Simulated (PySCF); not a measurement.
# [CH3]+ (SMILES [CH3+]) at NEVPT2(6,7)/6-31G

What is the vertical ionisation energy of [CH3]+ at NEVPT2(6,7)/6-31G? 

The calculation is run with PySCF 2.14.0.

10 further runs of the same task are left out: 10 set aside as unsound or not needed.

## (1) The system as given

[CH3]+: 4 atoms, total charge +1, spin state singlet. As SMILES, `[CH3+]`. The coordinates come from a GFN2-xTB relaxation.

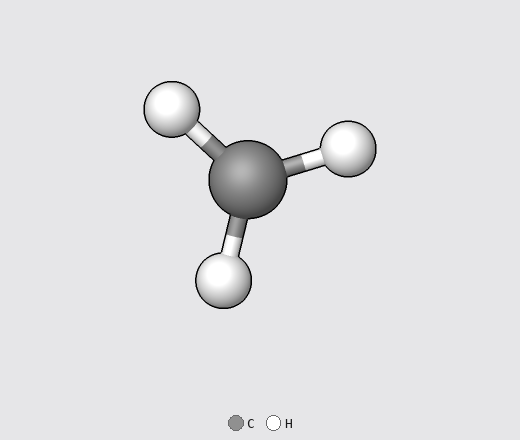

The structure, seen from a chosen angle (carbon grey, hydrogen white).

## (2) A single-point energy at NEVPT2(6,7)/6-31G

File run.py:

```python
import numpy
from pyscf import gto, scf, mp, mcscf, mrpt

mol = gto.M(
    atom=[
    ('C', (0.000420, -0.000440, -0.000010)),
    ('H', (0.271950, 0.604130, 0.882170)),
    ('H', (-1.001660, 0.102540, -0.449280)),
    ('H', (0.729290, -0.706230, -0.432890)),
],
    basis='6-31g',
    spin=0,
    verbose=4,
    max_memory=1860,
    charge=1,
)

mf = scf.RHF(mol)
mf.conv_tol = 1e-10
mf.kernel()
if not mf.converged:
    mf = mf.newton().run(mf.mo_coeff, mf.mo_occ)

pt = mp.MP2(scf.addons.convert_to_uhf(mf)).run()
noons, natorbs = mcscf.addons.make_natural_orbitals(pt)
print('natural occupations', numpy.round(noons[:40], 4))
cas = mcscf.CASSCF(mf, 7, 6)
cas.fix_spin_(ss=0.0)
cas.natorb = True
cas.kernel(natorbs)
e_pt2 = mrpt.NEVPT(cas).kernel()
e_tot = cas.e_tot + e_pt2
print(f'total energy: {e_tot:.8f} hartree')
```

Run with:

```console
$ OMP_NUM_THREADS=1 python run.py
```

What it wrote:

```text
PySCF version 2.14.0

[INPUT] num. atoms = 4
[INPUT] num. electrons = 8
[INPUT] charge = 1
[INPUT] spin (= nelec alpha-beta = 2S) = 0
[INPUT] symmetry False subgroup None
[INPUT] Mole.unit = angstrom
[INPUT] Symbol           X                Y                Z      unit          X                Y                Z       unit  Magmom
[INPUT]  1 C      0.000420000000  -0.000440000000  -0.000010000000 AA    0.000793684972  -0.000831479495  -0.000018897261 Bohr   0.0
[INPUT]  2 H      0.271950000000   0.604130000000   0.882170000000 AA    0.513911019575   1.141640243633   1.667059695308 Bohr   0.0
[INPUT]  3 H     -1.001660000000   0.102540000000  -0.449280000000 AA   -1.892863069932   0.193772516813  -0.849016153245 Bohr   0.0
[INPUT]  4 H      0.729290000000  -0.706230000000  -0.432890000000 AA    1.378158365384  -1.334581280952  -0.818043542063 Bohr   0.0

nuclear repulsion = 9.46533977314568
number of shells = 11
number of NR pGTOs = 34
number of NR cGTOs = 15
basis = 6-31g
ecp = {}

******** <class 'pyscf.scf.hf.RHF'> ********
method = RHF
initial guess = minao
damping factor = 0
level_shift factor = 0
DIIS = <class 'pyscf.scf.diis.CDIIS'>
diis_start_cycle = 1
diis_space = 8
diis_damp = 0
SCF conv_tol = 1e-10
SCF conv_tol_grad = None
SCF max_cycles = 50
direct_scf = True
direct_scf_tol = 1e-13
Set gradient conv threshold to 1e-05
Initial guess from minao.
init E= -39.2589790394878
  HOMO = -0.470521103992711  LUMO = -0.112646836094555  gap/eV = 9.73825
cycle= 1 E= -39.1446289344518  delta_E= 0.114  |g|= 0.434  |ddm|= 1.33
  HOMO = -1.02321924228381  LUMO = -0.390492992546045  gap/eV = 17.21736
cycle= 2 E= -39.2114768670459  delta_E= -0.0668  |g|= 0.115  |ddm|=  0.5
  HOMO = -0.9456490551645  LUMO = -0.284562794285033  gap/eV = 17.98907
cycle= 3 E= -39.2147341667906  delta_E= -0.00326  |g|= 0.0162  |ddm|= 0.112
  HOMO = -0.943831751071858  LUMO = -0.281046509223538  gap/eV = 18.03531
cycle= 4 E= -39.2148566780083  delta_E= -0.000123  |g|= 0.00178  |ddm|= 0.0353
  HOMO = -0.943886634486678  LUMO = -0.281108043741101  gap/eV = 18.03512
cycle= 5 E= -39.2148584280048  delta_E= -1.75e-06  |g|= 0.000159  |ddm|= 0.00387
  HOMO = -0.943907758228807  LUMO = -0.281056372223598  gap/eV = 18.03710
cycle= 6 E= -39.2148584385371  delta_E= -1.05e-08  |g|= 4.22e-06  |ddm|= 0.00028
  HOMO = -0.943906433442434  LUMO = -0.28105730647626  gap/eV = 18.03704
cycle= 7 E= -39.2148584385457  delta_E= -8.57e-12  |g|= 4.82e-07  |ddm|= 1.24e-05
  HOMO = -0.943906455944508  LUMO = -0.281056969423975  gap/eV = 18.03705
Extra cycle  E= -39.2148584385458  delta_E= -9.95e-14  |g|= 1.05e-07  |ddm|= 8.2e-07
converged SCF energy = -39.2148584385458

******** <class 'pyscf.mp.ump2.UMP2'> ********
nocc = (np.int64(4), np.int64(4)), nmo = (15, 15)
E(UMP2) = -39.2821669698388  E_corr = -0.067308531293007
E(SCS-UMP2) = -39.2886733721411  E_corr = -0.0738149335953292
E_corr(same-spin) = -0.00802535071878375
E_corr(oppo-spin) = -0.0592831805742233
natural occupations [1.9999e+00 1.9859e+00 1.9829e+00 1.9829e+00 1.2000e-02 1.2000e-02
 1.0300e-02 5.5000e-03 2.8000e-03 2.8000e-03 2.0000e-03 4.0000e-04
 4.0000e-04 1.0000e-04 1.0000e-04]

******** <class 'pyscf.mcscf.mc1step.CASSCF'> ********
CAS (3e+3e, 7o), ncore = 1, nvir = 7
max_cycle_macro = 50
max_cycle_micro = 4
conv_tol = 1e-07
conv_tol_grad = None
orbital rotation max_stepsize = 0.02
orbital rotation threshold for CI restart = 0.01
augmented hessian ah_max_cycle = 30
augmented hessian ah_conv_tol = 1e-12
augmented hessian ah_linear dependence = 1e-14
augmented hessian ah_level shift = 1e-08
augmented hessian ah_start_tol = 2.5
augmented hessian ah_start_cycle = 3
augmented hessian ah_grad_trust_region = 3
kf_trust_region = 3
kf_interval = 4
ci_response_space = 4
ci_grad_trust_region = 3
with_dep4 0
natorb = True
canonicalization = True
sorting_mo_energy = False
ao2mo_level = 2
internal_rotation = False
******** <class 'pyscf.fci.addons.SpinPenaltyFCISolver'> ********
max. cycles = 50
conv_tol = 1e-08
davidson only = True
linear dependence = 1e-12
level shift = 0.001
max iter space = 12
nroots = 1
pspace_size = 400
spin = None
CASCI E = -39.2814423699671  S^2 = 0.0000000
Set conv_tol_grad to 0.000316228
macro iter   1 ( 11 JK    4 micro), CASSCF E = -39.2819690418861  dE = -5.26671919e-04  S^2 = 0.0000000
               |grad[o]|=0.0266  |grad[c]|=0.000682  |ddm|=0.00903  |maxRot[o]|=0.0515
macro iter   2 (  3 JK    1 micro), CASSCF E = -39.2819690506184  dE = -8.73232864e-09  S^2 = 0.0000000
               |grad[o]|=6.01e-05  |grad[c]|=2.79e-05  |ddm|=    0  |maxRot[o]|=0.00015
1-step CASSCF converged in   2 macro ( 14 JK   5 micro) steps
CASSCF canonicalization
Natural occ [1.97711343 1.97708561 1.97529948 0.01997697 0.01993791 0.01870018
 0.01188642]
Natural orbital (expansion on meta-Lowdin AOs) in CAS space
               #1        #2        #3        #4        #5
0 C 1s           0.00004  -0.00010   0.01519   0.00001  -0.00000
0 C 2s           0.00215  -0.00494   0.77273  -0.00591   0.00135
0 C 3s          -0.00013   0.00039  -0.05606   0.00183  -0.00055
0 C 2px         -0.54466   0.50193   0.00481  -0.40544   0.35705
0 C 2py          0.49465   0.22962   0.00012  -0.12908  -0.37628
0 C 2pz          0.28377   0.56316   0.00278  -0.38705  -0.24860
0 C 3px          0.04892  -0.04510  -0.00044   0.18314  -0.16127
0 C 3py         -0.04439  -0.02060   0.00001   0.05828   0.16993
0 C 3pz         -0.02544  -0.05056  -0.00022   0.17480   0.11225
1 H 1s           0.22817   0.43563   0.36175   0.53212   0.34684
1 H 2s          -0.03412  -0.06487  -0.06203  -0.03273  -0.02107
2 H 1s           0.26694  -0.41791   0.35612  -0.56084   0.28253
2 H 2s          -0.03988   0.06238  -0.06123   0.03372  -0.01714
3 H 1s          -0.49160  -0.02474   0.36106   0.04133  -0.63189
3 H 2s           0.07338   0.00378  -0.06193  -0.00287   0.03859
               #6        #7
0 C 1s           0.00106   0.00000
0 C 2s          -0.61444  -0.00025
0 C 3s           0.18256   0.00008
0 C 2px          0.00493  -0.33993
0 C 2py          0.00073  -0.71548
0 C 2pz          0.00289   0.59471
0 C 3px         -0.00224   0.04713
0 C 3py         -0.00021   0.09919
0 C 3pz         -0.00140  -0.08245
1 H 1s           0.43350   0.00024
1 H 2s          -0.06761  -0.00001
2 H 1s           0.44379   0.00024
2 H 2s          -0.06827  -0.00001
3 H 1s           0.43635   0.00024
3 H 2s          -0.06779  -0.00001
<CAS-nat-orb|mo-hf>  2      3        0.98762522
<CAS-nat-orb|mo-hf>  3      4        0.98760366
<CAS-nat-orb|mo-hf>  4      2        0.99986583
<CAS-nat-orb|mo-hf>  5      7       -0.72209864
<CAS-nat-orb|mo-hf>  5      14       0.61913078
<CAS-nat-orb|mo-hf>  6      8       -0.72162386
<CAS-nat-orb|mo-hf>  6      15       0.61971296
<CAS-nat-orb|mo-hf>  7      6       -0.76857122
<CAS-nat-orb|mo-hf>  7      13       0.62087494
<CAS-nat-orb|mo-hf>  8      5       -0.95061839
CASSCF energy = -39.2819690506184
CASCI E = -39.2819690506184  E(CI) = -13.5134679167124  S^2 = 0.0000000

******** <class 'pyscf.mrpt.nevpt2.NEVPT'> ********
NEVPT2 (3e+3e, 7o), ncore = 1, nvir = 7
root = 0
Natural occ [1.97711343 1.97708561 1.97529948 0.01997697 0.01993791 0.01870018
 0.01188642]
Natural orbital (expansion on meta-Lowdin AOs) in CAS space
               #1        #2        #3        #4        #5
0 C 1s           0.00004  -0.00010   0.01519   0.00001  -0.00000
0 C 2s           0.00215  -0.00494   0.77273  -0.00591   0.00135
0 C 3s          -0.00013   0.00039  -0.05606   0.00183  -0.00055
0 C 2px         -0.54466   0.50193   0.00481  -0.40544   0.35705
0 C 2py          0.49465   0.22962   0.00012  -0.12908  -0.37628
0 C 2pz          0.28377   0.56316   0.00278  -0.38705  -0.24860
0 C 3px          0.04892  -0.04510  -0.00044   0.18314  -0.16127
0 C 3py         -0.04439  -0.02060   0.00001   0.05828   0.16993
0 C 3pz         -0.02544  -0.05056  -0.00022   0.17480   0.11225
1 H 1s           0.22817   0.43563   0.36175   0.53212   0.34684
1 H 2s          -0.03412  -0.06487  -0.06203  -0.03273  -0.02107
2 H 1s           0.26694  -0.41791   0.35612  -0.56084   0.28253
2 H 2s          -0.03988   0.06238  -0.06123   0.03372  -0.01714
3 H 1s          -0.49160  -0.02474   0.36106   0.04133  -0.63189
3 H 2s           0.07338   0.00378  -0.06193  -0.00287   0.03859
               #6        #7
0 C 1s           0.00106   0.00000
0 C 2s          -0.61444  -0.00025
0 C 3s           0.18256   0.00008
0 C 2px          0.00493  -0.33993
0 C 2py          0.00073  -0.71548
0 C 2pz          0.00289   0.59471
0 C 3px         -0.00224   0.04713
0 C 3py         -0.00021   0.09919
0 C 3pz         -0.00140  -0.08245
1 H 1s           0.43350   0.00024
1 H 2s          -0.06761  -0.00001
2 H 1s           0.44379   0.00024
2 H 2s          -0.06827  -0.00001
3 H 1s           0.43635   0.00024
3 H 2s          -0.06779  -0.00001
<CAS-nat-orb|mo-hf>  2      3        0.98762522
<CAS-nat-orb|mo-hf>  3      4        0.98760366
<CAS-nat-orb|mo-hf>  4      2        0.99986583
<CAS-nat-orb|mo-hf>  5      7       -0.72209864
<CAS-nat-orb|mo-hf>  5      14       0.61913078
<CAS-nat-orb|mo-hf>  6      8       -0.72162386
<CAS-nat-orb|mo-hf>  6      15       0.61971296
<CAS-nat-orb|mo-hf>  7      6       -0.76857122
<CAS-nat-orb|mo-hf>  7      13       0.62087494
<CAS-nat-orb|mo-hf>  8      5       -0.95061839
Sr    (-1)',   E = -0.00831438567267
Si    (+1)',   E = -0.00029675912469
Sijrs (0)  ,   E = -0.00003570275811
Sijr  (+1) ,   E = -0.00015225555405
Srsi  (-1) ,   E = -0.00004352081824
Srs   (-2) ,   E = -0.00563107018349
Sij   (+2) ,   E = -0.00018919805397
Sir   (0)' ,   E = -0.00032119272723
Nevpt2 Energy = -0.014984084892449
total energy: -39.29695314 hartree
```

Run time: 1.5 s. Hardware: 1 thread of Arm Neoverse V1, shared host; peak memory 0.12 GiB.

[end of part 1 of 2]
